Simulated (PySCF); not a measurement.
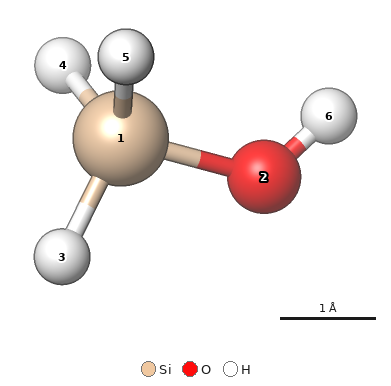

The starting structure (ball-and-stick view, seen at a tilt; atoms are numbered from 1 in the order of the input). Bond lengths as drawn: H–O 0.96 Å, H–Si 1.41 to 1.48 Å and O–Si 1.62 Å.

Geometry relaxation, with input and output: SiH$_{4}$O

SiH$_{4}$O, computed with PBE0-D3(BJ)/def2-SVP geometry optimisation, gas phase (PySCF 2.14.0).

The program's output:
```
step   0  E = -366.77929459  max force = 0.025293
step   1  E = -366.78551598  max force = 0.004820
step   2  E = -366.78571023  max force = 0.000581
step   3  E = -366.78571753  max force = 0.000261
optimisation converged
```

Trajectory as extended XYZ (Å, eV, eV/Å), 4 frames, from step=0 to step=3:
```
6
Properties=species:S:1:pos:R:3:forces:R:3 step=0 energy=-9980.57297
Si   -0.1372   -0.2928    0.2988   -0.7725   1.1617  -0.2239
O     0.8349    0.4952   -0.7354    1.1277   0.7648  -1.0320
H     0.7175   -1.2504    0.8763    0.8200  -1.3006   0.9350
H    -1.2374   -0.8754   -0.4394   -0.8485  -0.6218  -0.2922
H    -0.7015    0.6685    1.2658   -0.2150   0.0725   0.5071
H     0.5449    1.2230   -1.2892   -0.1116  -0.0766   0.1061
6
Properties=species:S:1:pos:R:3:forces:R:3 step=1 energy=-9980.74226
Si   -0.0953   -0.2572    0.2727   -0.1848   0.1926  -0.0089
O     0.9147    0.5462   -0.7818    0.0434  -0.1405   0.1123
H     0.6982   -1.2948    0.9521    0.2478  -0.1796   0.0753
H    -1.2351   -0.9227   -0.4291   -0.0479   0.0277  -0.0547
H    -0.6656    0.6535    1.3193   -0.0019   0.0200  -0.0706
H     0.5321    1.2612   -1.2936   -0.0565   0.0797  -0.0533
6
Properties=species:S:1:pos:R:3:forces:R:3 step=2 energy=-9980.74755
Si   -0.1006   -0.2585    0.2770   -0.0270  -0.0030   0.0237
O     0.9128    0.5405   -0.7752    0.0249  -0.0021  -0.0060
H     0.7199   -1.2995    0.9493    0.0299  -0.0103  -0.0048
H    -1.2425   -0.9149   -0.4355   -0.0096   0.0128   0.0023
H    -0.6704    0.6618    1.3123   -0.0129   0.0009  -0.0142
H     0.5297    1.2569   -1.2885   -0.0053   0.0018  -0.0009
6
Properties=species:S:1:pos:R:3:forces:R:3 step=3 energy=-9980.74775
Si   -0.1013   -0.2588    0.2780    0.0013  -0.0134   0.0112
O     0.9134    0.5393   -0.7741    0.0107   0.0056  -0.0073
H     0.7250   -1.2994    0.9470   -0.0012   0.0046  -0.0051
H    -1.2448   -0.9125   -0.4345   -0.0036   0.0037   0.0031
H    -0.6736    0.6624    1.3108   -0.0058   0.0003  -0.0021
H     0.5302    1.2555   -1.2877   -0.0015  -0.0007   0.0002
```

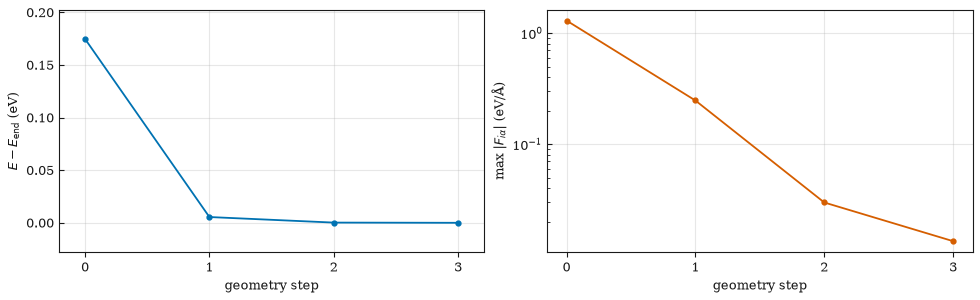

Progress of the relaxation, step by step (steps are counted from 0).

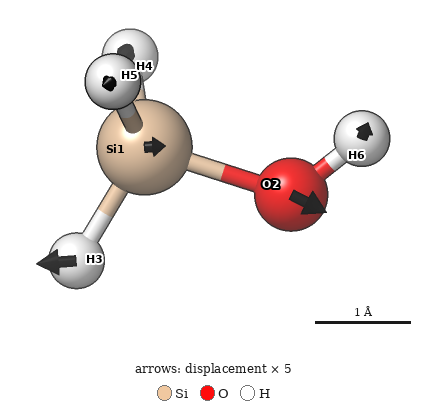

The starting structure with the displacements as black arrows, magnified 5 times (ball-and-stick view, seen at a tilt). The two geometries are laid on each other by the best rigid fit. Over 3 geometry steps the energy falls by 0.175 eV. The largest force component goes from 1.3 to 0.013 eV/Å. The atom that moves furthest after the best rigid fit is H3 (0.087 Å). Largest moves by element: H 0.087 Å, O 0.086 Å, Si 0.046 Å. Distances before and after: Si1–H3 1.407 → 1.488 Å, Si1–H4 1.447 → 1.498 Å, Si1–O2 1.623 → 1.665 Å, Si1–H5 1.476 → 1.498 Å. Among the angles that change: Si1–O2–H6 123.7° → 116.9°, H3–Si1–H5 114.0° → 109.4°, H3–Si1–H4 113.4° → 109.4°. (Atoms are counted from 1 in the order of the input.)

The run was set up as follows.

Input file:
```
{"job": {"xc": "PBE0", "basis": "def2-SVP", "d3": "d3bj", "grid": 2, "kind": "geom", "shake": 0.01}, "charge": 0, "multiplicity": 1}
Si    -0.137222    -0.292852     0.298819
O      0.834871     0.495225    -0.735438
H      0.717460    -1.250444     0.876329
H     -1.237429    -0.875404    -0.439390
H     -0.701505     0.668512     1.265759
H      0.544865     1.222957    -1.289169
```

The first line tells a small driver script what to run in PySCF; the rest is the geometry in Å.

Command:
```bash
OMP_NUM_THREADS=1 python <driver script> task.json out
```

Key numbers:

| quantity | value |
| --- | --- |
| outcome | converged |
| total energy | −366.785718 hartree |
| dipole moment | 1.40 D |
| point group | Cs |
| hardware | 1 CPU thread, shared host |
| wall time | 2.8 s |
| peak memory | 0.31 GiB |

Hardware: one thread of Intel Xeon 6975P-C. The machine was shared with other jobs.
